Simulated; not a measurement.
# Structural relaxation of generalised stacking fault on (110) of a KCl-RbCl solid solution (80 atoms), part 2 of 2

Aim: bring generalised stacking fault on (110) of a KCl-RbCl solid solution (80 atoms) to a nearby minimum of the energy and see what moves.

Kohn-Sham DFT, PBE, PAW (set soft_2), plane waves.

The cell: 13 Rb, 40 Cl and 27 K. Atoms were free to move along the slip. The host structure and its lattice constant were typed by rule, without a check against the phase diagram.

So far. Step 3 (Relaxation): The relaxation changed the energy by -5.01 meV/atom, and atoms moved by 0.092 Å r.m.s., 0.16 Å at most.

### Step 4. Local order after relaxation

Bonds before and after, by the cutoffs listed below:

```csv
pair,bonds before,bonds after,mean before (Å),mean after (Å),spread before (Å),spread after (Å)
Cl-K,216,216,3.183,3.168,0.049,0.028
Cl-Rb,104,104,3.182,3.212,0.040,0.019
```

Density 3.00 g/cm³, 24.80 Å³ an atom.

Pair distribution functions g(r), in bins of 0.2 Å:

```csv
r (Å),total,Cl-Cl,Cl-K,Cl-Rb,K-K,K-Rb,Rb-Rb
3.10,5.35,0.00,14.00,3.92,0.00,0.00,0.00
3.30,2.44,0.00,1.75,11.40,0.00,0.00,0.00
3.50,0.23,0.93,0.00,0.00,0.00,0.00,0.00
3.70,4.12,7.68,0.00,0.00,8.50,9.29,7.62
3.90,0.03,0.14,0.00,0.00,0.00,0.00,0.00
4.10,0.00,0.00,0.00,0.00,0.00,0.00,0.00
4.30,0.00,0.00,0.00,0.00,0.00,0.00,0.00
4.50,0.00,0.00,0.00,0.00,0.00,0.00,0.00
4.70,0.00,0.00,0.00,0.00,0.00,0.00,0.00
4.90,0.00,0.00,0.00,0.00,0.00,0.00,0.00
5.10,2.32,4.47,0.00,0.00,5.00,5.15,2.45
5.30,2.07,4.30,0.00,0.00,3.73,3.70,6.15
5.50,0.00,0.00,0.00,0.00,0.00,0.00,0.00
5.70,0.00,0.00,0.00,0.00,0.00,0.00,0.00
5.90,0.01,0.00,0.04,0.00,0.00,0.00,0.00
6.10,6.34,0.00,12.70,12.70,0.00,0.00,0.00
6.30,1.49,2.64,0.04,0.08,2.90,4.12,0.93
6.50,0.48,1.26,0.00,0.00,0.53,0.77,0.91
6.70,0.00,0.00,0.00,0.00,0.00,0.00,0.00
6.90,0.00,0.00,0.00,0.00,0.00,0.00,0.00
7.10,0.00,0.00,0.00,0.00,0.00,0.00,0.00
7.30,1.04,1.96,0.00,0.00,2.62,1.33,4.00
7.50,0.06,0.23,0.00,0.00,0.00,0.00,0.00
7.70,0.00,0.00,0.00,0.00,0.00,0.00,0.00
7.90,1.65,0.00,2.98,3.98,0.00,0.00,0.00
```

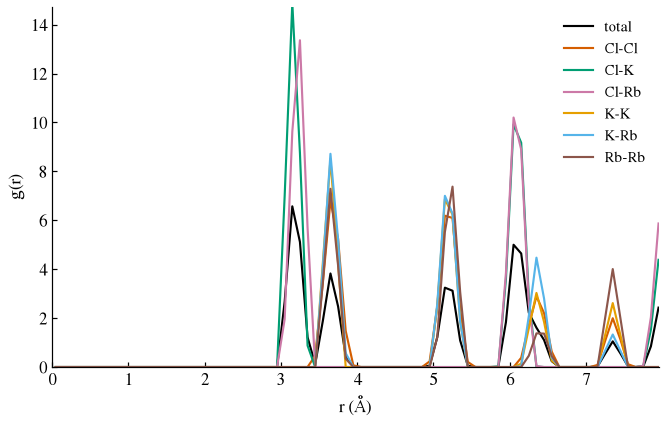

Pair distribution functions, lightly smoothed, with peaks cut at 14.

Bonds by pair of elements; cutoffs follow the first minimum of g(r), held within bounds set by covalent radii, and pairs that aren't listed don't count as bonded:

```csv
pair A-B,cutoff (Å),bonds,mean length (Å),spread (Å),shortest (Å),B about A,A about B
Cl-K,3.62,216,3.17,0.028,3.11,5.4,8
Cl-Rb,3.62,104,3.21,0.019,3.15,2.6,8
```

How many atoms have how many bonded neighbours:

```csv
element,mean,8
Cl,8,40
K,8,27
Rb,8,13
```

Bond angles, per cent of each kind in bins of 5°:

```csv
angle (°),Cl-K-Cl,K-Cl-Rb,K-Cl-K,Cl-Rb-Cl,Rb-Cl-Rb
65–70,14.0,13.9,1.2,13.2,36.3
70–75,28.8,28.8,41.7,29.7,6.9
75–80,0.0,0.0,0.0,0.0,0.0
80–85,0.0,0.0,0.0,0.0,0.0
85–90,0.0,0.0,0.0,0.0,0.0
90–95,0.0,0.0,0.0,0.0,0.0
95–100,0.0,0.0,0.0,0.0,0.0
100–105,0.0,0.0,0.0,0.0,0.0
105–110,28.3,33.4,23.5,28.3,46.1
110–115,14.6,7.1,20.6,14.6,2.9
115–120,0.0,0.0,0.0,0.0,0.0
120–125,0.0,0.0,0.0,0.0,0.0
125–130,0.0,0.0,0.0,0.0,0.0
130–135,0.0,0.0,0.0,0.0,0.0
135–140,0.0,0.0,0.0,0.0,0.0
140–145,0.0,0.0,0.0,0.0,0.0
145–150,0.0,0.0,0.0,0.0,0.0
150–155,0.0,0.0,0.0,0.0,0.0
155–160,0.0,0.0,0.0,0.0,0.0
160–165,0.0,0.0,0.0,0.0,0.0
165–170,0.0,0.0,0.0,0.0,0.0
170–175,0.0,0.0,0.0,0.0,0.0
175–180,14.3,16.8,13.0,14.3,7.8
```

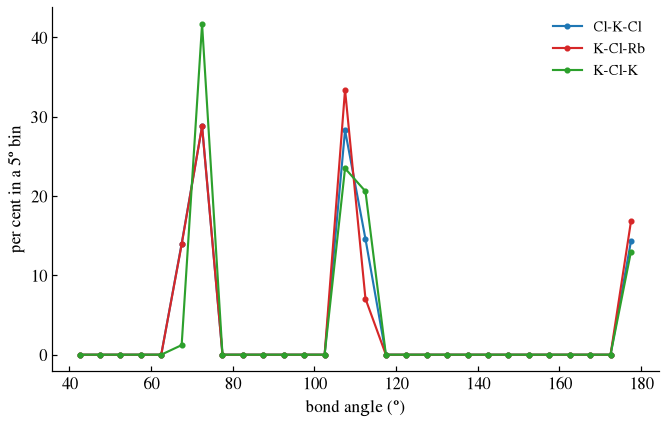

Distributions of the most common bond angles.

Bond angles (no mean is given where the spread exceeds 20°):

```csv
angle,count,mean (°),spread (°)
Cl-K-Cl,756,-,-
K-Cl-Rb,524,-,-
K-Cl-K,494,-,-
Cl-Rb-Cl,364,-,-
Rb-Cl-Rb,102,-,-
```

With the cutoffs above, all Cl atoms have 8, all K atoms have 8 and all Rb atoms have 8 bonded neighbours.

### Step 5. Single point at the relaxed geometry

One more single point at the end of the walk gives the fuller output and checks the residual forces.

input.yaml reads:

```yaml
crystal:
  lattice:
    - [7.3394, 0.0, 0.0]
    - [0.0, 10.37948, 0.0]
    - [0.30583, 0.0, 26.0487]
  atoms:
    - { symbol: Rb, position: [0.97567, 0.99983, 0.99745] }
    - { symbol: Cl, position: [0.22737, 0.99703, 0.09753] }
    - { symbol: K, position: [0.47533, 0.9999, 0.99795] }
    - { symbol: Cl, position: [0.73241, 0.99733, 0.09781] }
    [... 70 atom lines left out ...]
    - { symbol: K, position: [0.47357, 0.2494, 0.89874] }
    - { symbol: Cl, position: [0.72515, 0.2524, 0.99685] }
    - { symbol: K, position: [0.9734, 0.75056, 0.89882] }
    - { symbol: Cl, position: [0.22505, 0.74669, 0.99935] }
    - { symbol: Rb, position: [0.47346, 0.74984, 0.89881] }
    - { symbol: Cl, position: [0.72411, 0.74706, 0.99921] }
kpoints:
  mp_grid: { grid: [2, 1, 1] }
hamiltonian:
  xc: pbe
scf:
  occupations: { method: fermi_dirac, width: 0.025 }
output:
  forces: true
  stress: true
  populations: intrinsic
  dos:
    method: { smearing: { sigma: 0.1 } }
    de: 0.1
    projected: { site_lists: { Cl: [Cl], K: [K], Rb: [Rb] } }
  eigenvalues: true
  write_density: true
  write_potential: true
  volumetric_format: npy
  elf: true
```

The run is started by

```sh
$ dft run input.yaml --threads 8 --pin off --max-ram 15872MiB --backend cpu --events-out ev --progress --plain --runs-dir out
```

Numbers of over 12 decimals in the logs are rounded to 6 here.

What it wrote:

```text
[...]
Crystal: 80 atoms, lattice volume = 1984.368 Å³
Basis set: ecut = 420 eV, 38805 PW (Γ), exchange–correlation on 100×144×360 points (8 copies of the dense FFT grid, shifted against one another)
Bands: 400, of which v1, the nominal top of the filled ones, is band 320 counted from 1 (319 counted from 0)
Symmetry: 1 space group operations
[...]
k-points: 2
[...]
SCF iter   1: F=—  HF=-127322.114956 eV  |F-HF|=—  |Δ(HF+E_count)|=         —  Δρ=4.25e-4  dr2=6.01e-3  ethr=1.77e-3  ⟨swp⟩=12.0  Hψ=4733  notcnv=0  defer=29
[...]
SCF iter   6: F=-127322.090034 eV  HF=-127322.090034 eV  |F-HF|=6.84e-10  |Δ(HF+E_count)|=   2.04e-7  Δρ=8.70e-7  dr2=1.65e-8  ethr=1.56e-11  ⟨swp⟩=19.0  Hψ=6738  notcnv=0
SCF 1 converged in 6 iterations: F = -127322.090034 eV  dr2 = 1.65e-8
[...]
SCF converged after 6 iterations
Free energy (F): -127322.090034 eV
[...]
Internal energy: -127322.090034 eV  (E = F + TS)
E sigma→0 (E₀):  -127322.090034 eV
Fermi energy:    6.482309 eV
[...]
--- Forces (eV/Å), atoms counted from 1 ---
  atom   1  Rb     0.00713564     0.00013135    -0.00386722
  atom   2  Cl    -0.00628425     0.00196279     0.00061920
  atom   3  K      0.00881629    -0.00216214    -0.00291592
  atom   4  Cl    -0.00793811    -0.00147336    -0.00406566
  atom   5  K      0.00811392     0.00095917    -0.00336070
  atom   6  Cl    -0.00813403    -0.00245763     0.00237500
  atom   7  K      0.00934831    -0.00122895    -0.00591999
  atom   8  Cl    -0.00830491     0.00024865     0.00439188
  atom   9  K     -0.00682820    -0.00070902    -0.00010512
  atom  10  Cl    -0.00308600     0.00366765    -0.00416296
  atom  11  Rb    -0.00792058    -0.00381259     0.00160642
  atom  12  Cl    -0.00326141     0.00179129    -0.00492006
  atom  13  K     -0.00378074     0.00017460     0.00556584
  atom  14  Cl    -0.00258795    -0.00042936    -0.00774933
[...]
atom  79  Rb     0.00459401    -0.00021607    -0.01027921
  atom  80  Cl     0.00837400    -0.00049129     0.00311653
  max |Σ_I F_I| component: 6.70e-5 eV/Å
--- Stress (GPa, compression-positive) ---
        4.854160      -0.000597      -0.183750
       -0.000597       4.773751      -0.016456
       -0.183750      -0.016456       4.653498
  P = ⅓ Tr σ = 4.7605 GPa (47.605 kbar)
--- Band table (eV) ---
[...]
--- intrinsic populations: 80 sites ---
  site symbol       q [e]
     0     Rb      8.1956
     1     Cl      7.7736
     2      K      8.2438
[...]
79     Cl      7.7727
  spilling = 0.000000 (of n_electrons = 640.000000)
```

The job ended after 36 s (8 threads of Arm Neoverse V2, shared host; peak memory 6.8 GiB).

Read from the output:

```yaml
free_energy: -127322.0900 eV
free_energy_per_atom: -1591.5261 eV/atom
scf_cycles: 6
pressure: 4.76 GPa
r_m_s_force_component: 0.00413 eV/Å
longest_force: 0.01306 eV/Å
fermi_energy: 6.482 eV
spacing_of_highest_filled_and_lowest_empty_level: 5.586 eV
```

Intrinsic-atomic-orbital charges by element:

```csv
element,coordination,atoms,mean charge (e),spread,least,most
Cl,all,40,-0.774,0.0011,-0.776,-0.772
K,all,27,0.761,0.0042,0.753,0.768
Rb,all,13,0.799,0.004,0.791,0.804
```

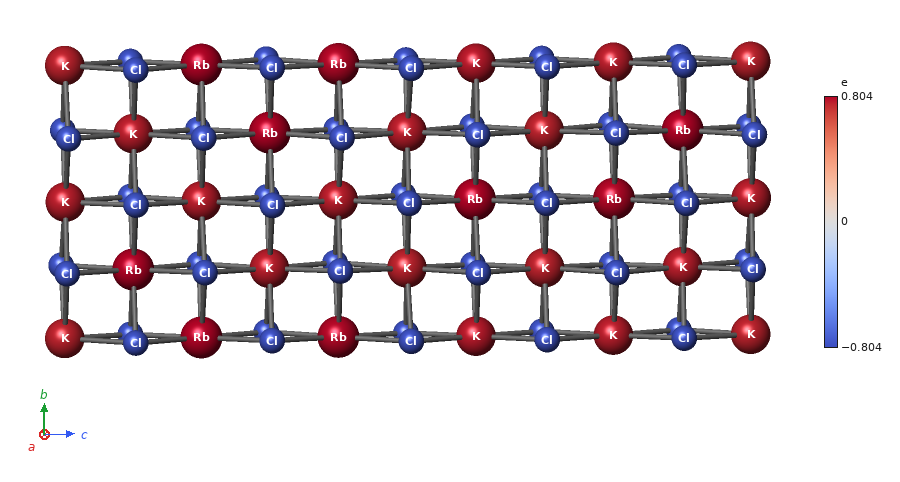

Atoms coloured by intrinsic-atomic-orbital charge. Drawn is a slice 4 Å thick, seen along the normal of the bc plane.

Density of states as counts of states in windows of 1 eV (from the Fermi level), total and the larger projections:

```csv
from (eV),to (eV),total,Cl p,K s
-10,-6,0.0,0.0,0.0
-6,-5,0.4,0.3,0.0
-5,-4,85.3,79.3,2.5
-4,-3,136.5,132.0,0.8
-3,-2,17.8,17.6,0.0
-2,2,0.0,0.0,0.0
2,3,1.0,0.0,0.5
3,4,16.4,0.2,3.7
4,5,63.4,1.5,11.8
```

Between -26 and -10 eV lie 320 more states.

The stored curve holds about 560 of the 640 electrons; the rest, give or take the few that broadening carries across the Fermi level, lie in deeper levels below its range.

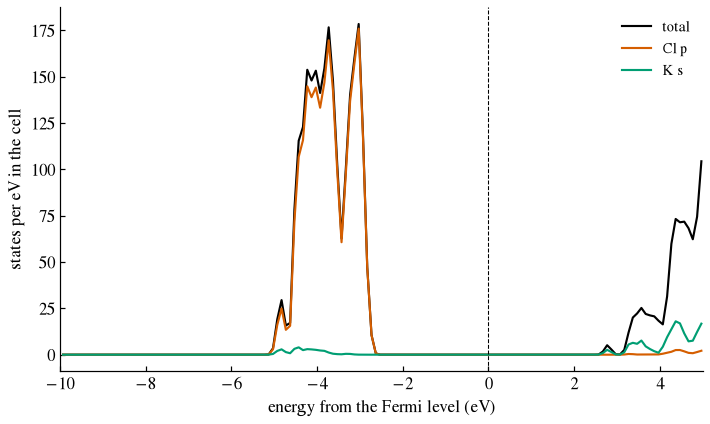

Total and projected density of states, with the broadening of the input.

The levels nearest the highest filled one (over half full), pooled over k-points and spins:

```csv
level less the highest filled one (eV),occupation
-0.0734,2
-0.0655,2
-0.0607,2
-0.0542,2
-0.047,2
0,2
5.59,0
6.09,0
6.11,0
6.21,0
6.22,0
6.24,0
```

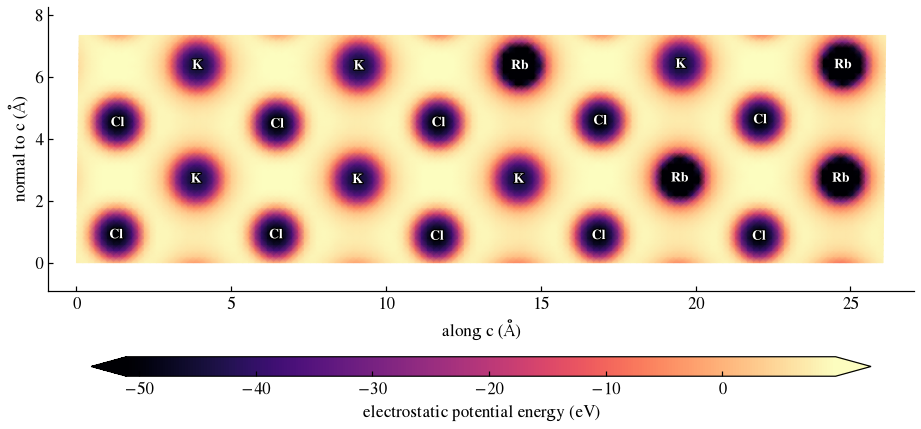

Electrostatic potential energy in the ca plane at fractional y = 0.000, with atoms of Rb and Cl and K within 0.2 Å of it. With pseudopotentials it is smooth inside the atoms' cores, unlike the true potential. The map starts off the cell's origin, so that atoms lie inside it.

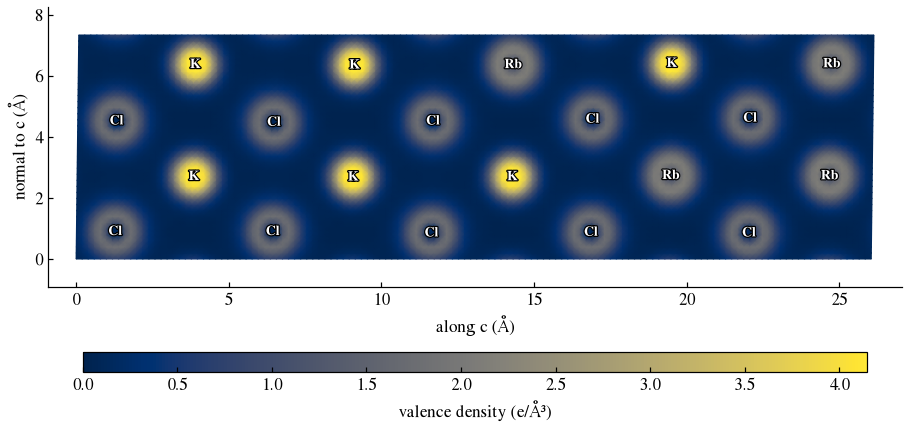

Valence density in the ca plane at fractional y = 0.000, with atoms of Rb and Cl and K within 0.2 Å of it. It is the smooth field of the valence electrons, not physical close to the nuclei. The map starts off the cell's origin, so that atoms lie inside it.

Mean intrinsic-atomic-orbital charges: Cl -0.77, K +0.76, Rb +0.80 e.

The surroundings of Rb71, picked at random, nearest first, numbered as they follow in the input and with coordinates relative to it.

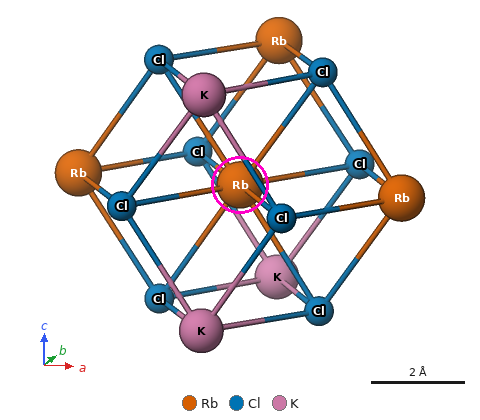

The atoms of the table, within 3.7 Å (arrows a, b, c point along x, y, z); some may hide others; the central atom is ringed.

```csv
atom,x,y,z,distance (Å),bonds,intrinsic-atomic-orbital charge (e)
Rb71,0.00,0.00,0.00,0.00,8,0.79
Cl56,1.79,0.00,-2.67,3.21,8,-0.78
Cl58,-1.81,-2.66,0.01,3.22,8,-0.77
Cl60,1.81,-2.66,0.01,3.22,8,-0.77
Cl70,-1.83,-0.03,2.65,3.22,8,-0.77
Cl66,-1.84,2.65,-0.02,3.23,8,-0.78
Cl68,1.84,2.65,-0.02,3.23,8,-0.78
Cl54,-1.83,0.00,-2.66,3.23,8,-0.78
Cl72,1.89,-0.03,2.65,3.25,8,-0.77
Rb69,3.67,-0.01,-0.01,3.67,8,0.79
Rb69,-3.67,-0.01,-0.01,3.67,8,0.79
Rb79,0.03,2.59,2.61,3.68,8,0.80
K75,0.03,-2.60,2.61,3.68,8,0.77
K59,-0.02,-2.61,-2.64,3.71,8,0.75
K67,-0.02,2.61,-2.65,3.72,8,0.76
```

The column of bonds counts only the pairs Cl-K within 3.62 Å, Cl-Rb within 3.62 Å; other neighbours, such as metal atoms beside each other in a compound, aren't counted, and periodic images can show an atom twice.

### Step 6. Outcome

```yaml
energy_change_in_the_relaxation: -5.013 meV/atom
r_m_s_displacement: 0.092 Å
largest_displacement: 0.163 Å
free_energy_per_atom: -1591.5261 eV/atom
density: 3 g/cm³
pressure: 4.76 GPa
r_m_s_force_component: 0.00413 eV/Å
spacing_of_highest_filled_and_lowest_empty_level: 5.586 eV
wall_time_of_the_3_dft_runs: 1.9 min
```

In words: Relaxation lowers the energy by 5.01 meV/atom and moves atoms by 0.092 Å r.m.s.; the r.m.s. force component goes from 0.10 to 0.0041 eV/Å, the pressure goes from 4.9 to 4.8 GPa, and the gap from 5.57 to 5.59 eV. By the final cutoffs no bond was broken or made. Layers on the two sides of the fault moved in opposite directions along the plane, so much of the imposed slip has spread into a shear of the crystal. First to last step the energy falls by 0.401 eV; the largest move, 0.16 Å, is that of Cl78, with 1 other atom within 2 % of it. The Cl-Rb bonds change most in mean length: from 3.182 Å (spread 0.040) to 3.212 Å (spread 0.019). With the cutoffs above, all Cl atoms have 8, all K atoms have 8 and all Rb atoms have 8 bonded neighbours. Filled and empty levels are parted by 5.59 eV on the run's k-points; the mesh holds the band edges only if they fold onto it, so the gap at this level can be narrower or closed, while semilocal functionals tend to narrow gaps against experiment.

**Limits.** Atoms were free to move along the slip, so the relaxation can undo part or all of it. The pressure of 4.8 GPa shows the cell to be compressed for this functional.

[Logs are printed without paths, hosts, clocks, repeated set-up lines and the standing remarks that a program may print on its own settings, such as how far it seeks lower states.]

[Hosts, paths, dates, database ids (printed as entryN), source tags and the programs' standing remarks are cut or masked in the printed files.]
